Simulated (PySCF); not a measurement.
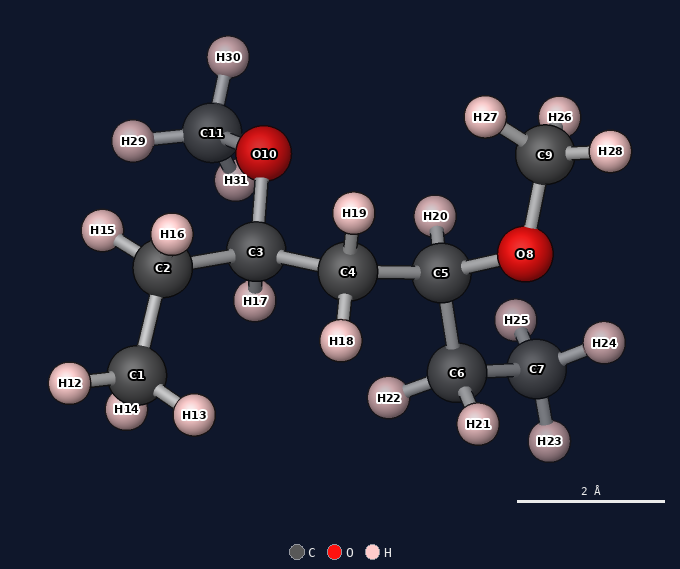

Figure 1. The structure as given in the input (ball-and-stick view, seen on its broad side; atoms are numbered from 1 in the order of the input).

**Run report: C₉H₂₀O₂, NMR shielding calculation**

The run: NMR shielding calculation of C₉H₂₀O₂. Method and program: GIAO PBE0/pcSseg-1 NMR shielding, non-relativistic, gas phase (PySCF 2.14.0).

The geometry comes from this level: GFN2-xTB. Figures and captions count atoms from 1; the log counts them from 0 in places.

### The input
```
{"job": {"xc": "PBE0", "basis": "pcSseg-1", "kind": "nmr", "pop": false}, "charge": 0, "multiplicity": 1}
C     -2.862100    -1.756156    -0.511750
C     -2.620693    -0.471368     0.269938
C     -1.244132     0.149845    -0.015798
C     -0.130187    -0.581524     0.735084
C      1.273258    -0.141077     0.285352
C      1.719267    -0.884477    -0.976606
C      2.964624    -0.258890    -1.591795
O      2.242462    -0.411002     1.287112
C      2.354316     0.578978     2.273817
O     -1.187758     1.506925     0.403017
C     -1.706700     2.432422    -0.512930
H     -3.853544    -2.146137    -0.293973
H     -2.131912    -2.517215    -0.249583
H     -2.794300    -1.571532    -1.581983
H     -3.391555     0.254721     0.003138
H     -2.705494    -0.660974     1.341223
H     -1.054295     0.105278    -1.100848
H     -0.228861    -1.658357     0.603898
H     -0.248828    -0.353362     1.795145
H      1.250718     0.942041     0.090911
H      1.930692    -1.916887    -0.694320
H      0.904805    -0.885070    -1.702511
H      3.295842    -0.833787    -2.453330
H      3.765411    -0.238335    -0.857670
H      2.762266     0.760845    -1.913918
H      2.662343     1.538789     1.839282
H      1.415255     0.731822     2.817368
H      3.118683     0.234714     2.968699
H     -2.781067     2.294800    -0.681914
H     -1.540023     3.417419    -0.080594
H     -1.190520     2.367038    -1.479828
```

The first line tells a small driver script what to run in PySCF; the rest is the geometry in Å.

Machine: 1 CPU thread, shared host.

Launched with:
```bash
OMP_NUM_THREADS=1 python <driver script> task.json out
```

### Log
```
coarse grid: 24352 points
cycle   1  E = -504.5415265247  dE =  1.084e+00  |g| = 8.083e-01  |ddm| = 4.638e+00
cycle   2  E = -504.4353940179  dE =  1.061e-01  |g| = 1.124e+00  |ddm| = 1.785e+00
cycle   3  E = -504.6743349923  dE = -2.389e-01  |g| = 1.233e-01  |ddm| = 1.153e+00
cycle   4  E = -504.6769129128  dE = -2.578e-03  |g| = 4.429e-02  |ddm| = 1.129e-01
cycle   5  E = -504.6773648343  dE = -4.519e-04  |g| = 5.727e-03  |ddm| = 4.082e-02
cycle   6  E = -504.6773711050  dE = -6.271e-06  |g| = 2.026e-03  |ddm| = 5.912e-03
final grid: 230728 points
cycle   7  E = -504.7681467638  dE = -8.564e-05  |g| = 1.608e-02  |ddm| = 4.749e-02
cycle   8  E = -504.7681036174  dE =  4.315e-05  |g| = 2.230e-02  |ddm| = 2.761e-02
cycle   9  E = -504.7682001134  dE = -9.650e-05  |g| = 2.200e-03  |ddm| = 1.658e-02
cycle  10  E = -504.7682011351  dE = -1.022e-06  |g| = 2.135e-04  |ddm| = 2.245e-03
cycle  11  E = -504.7682011440  dE = -8.902e-09  |g| = 8.138e-05  |ddm| = 3.011e-04
cycle  12  E = -504.7682011455  dE = -1.482e-09  |g| = 2.432e-05  |ddm| = 9.480e-05
cycle  13  E = -504.7682011456  dE = -1.278e-10  |g| = 4.181e-06  |ddm| = 1.996e-05
```

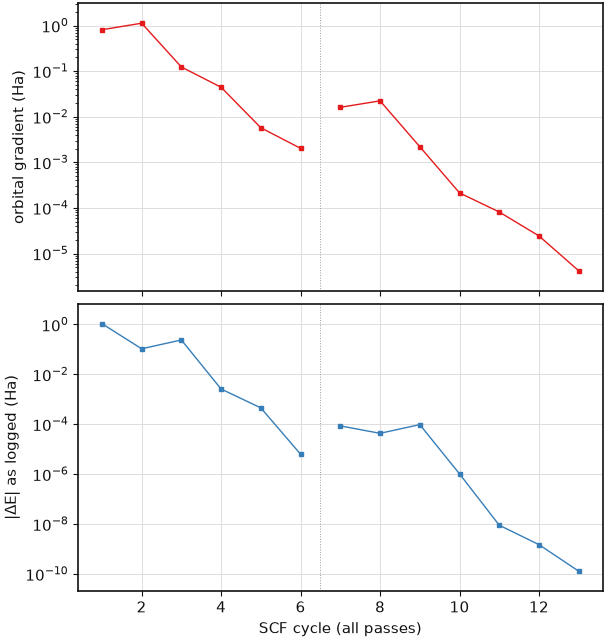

Figure 2. Convergence of the self-consistent field: orbital gradient and size of the energy change against the SCF cycle. The dotted line marks the change from a coarse to the final integration grid. The first 6 cycles use a coarse grid, the final grid takes over at cycle 7, and the field converges after 13 cycles in all.

```
converged SCF energy = -504.7682011456

GIAO shielding tensors (ppm)
atom      isotropic    diamagn.    paramagn.     s11        s22        s33       span
  0 C      174.069     248.087     -74.018    164.025    170.669    187.513     23.488
  1 C      158.834     249.641     -90.806    141.618    161.902    172.984     31.366
  2 C      101.888     249.782    -147.895     76.635     84.521    144.507     67.872
  3 C      145.818     251.986    -106.169    122.403    151.396    163.655     41.252
  4 C      103.284     252.072    -148.788     80.699     87.190    141.963     61.264
  5 C      154.070     250.388     -96.318    140.766    151.137    170.307     29.541
  6 C      172.869     245.935     -73.066    157.098    173.090    188.418     31.320
  7 O      299.798     398.115     -98.317    265.604    280.320    353.471     87.867
  8 C      128.530     245.419    -116.888     92.659    110.178    182.754     90.096
  9 O      292.694     402.730    -110.036    262.973    268.356    346.752     83.779
 10 C      128.454     244.975    -116.520     91.518    110.092    183.752     92.234
 11 H       30.532      26.987       3.544     25.712     27.389     38.494     12.782
 12 H       30.883      31.686      -0.804     25.632     31.152     35.863     10.230
 13 H       31.091      30.797       0.294     26.928     29.226     37.119     10.191
 14 H       29.810      32.612      -2.802     24.256     30.337     34.838     10.582
 15 H       30.633      32.628      -1.995     26.527     29.913     35.457      8.930
 16 H       29.329      37.545      -8.216     27.429     29.832     30.726      3.298
 17 H       30.483      36.046      -5.563     25.695     31.970     33.785      8.091
 18 H       30.000      36.023      -6.023     25.630     31.346     33.025      7.395
 19 H       28.833      38.062      -9.230     25.986     28.258     32.253      6.267
 20 H       30.422      33.189      -2.768     26.380     30.198     34.687      8.306
 21 H       30.391      34.944      -4.552     24.591     31.911     34.672     10.081
 22 H       30.712      27.716       2.995     25.817     27.740     38.578     12.761
 23 H       30.155      29.419       0.736     24.883     30.033     35.550     10.667
 24 H       31.044      30.651       0.394     26.548     29.648     36.937     10.390
 25 H       28.599      30.707      -2.108     24.856     26.096     34.846      9.990
 26 H       28.154      32.022      -3.868     23.702     26.924     33.836     10.134
 27 H       27.991      28.424      -0.434     23.677     25.222     35.073     11.395
 28 H       28.114      30.342      -2.229     23.453     26.272     34.616     11.163
 29 H       27.921      29.714      -1.793     23.773     25.093     34.897     11.123
 30 H       28.770      31.788      -3.018     24.289     27.135     34.885     10.596
```

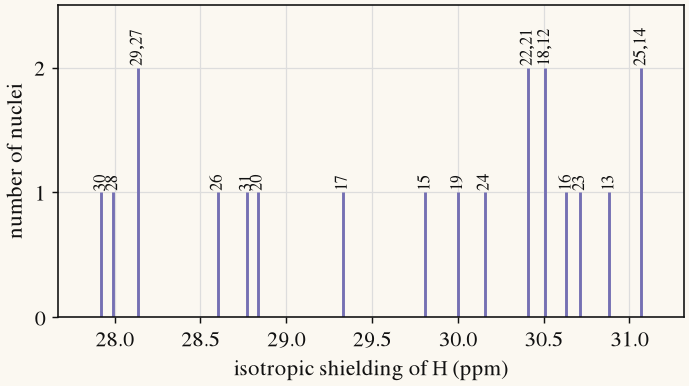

Figure 3. Isotropic shieldings of the hydrogen nuclei in this fixed geometry, labelled by atom number; shielding grows to the right, so chemical shift grows to the left. The least shielded is H30 (27.9 ppm), the most shielded H14 (31.1 ppm).

### Results in brief

```tsv
quantity	value
outcome	converged
total energy	−504.768201 hartree
HOMO	−6.95 eV
LUMO	1.37 eV
dipole moment	1.86 D
isotropic shielding, C	101.9 to 174.1 ppm
isotropic shielding, O	292.7 to 299.8 ppm
isotropic shielding, H	27.9 to 31.1 ppm
wall time	71 s
peak memory	1.5 GiB
```

Hardware: one thread of Arm Neoverse V2. The machine was shared with other jobs.
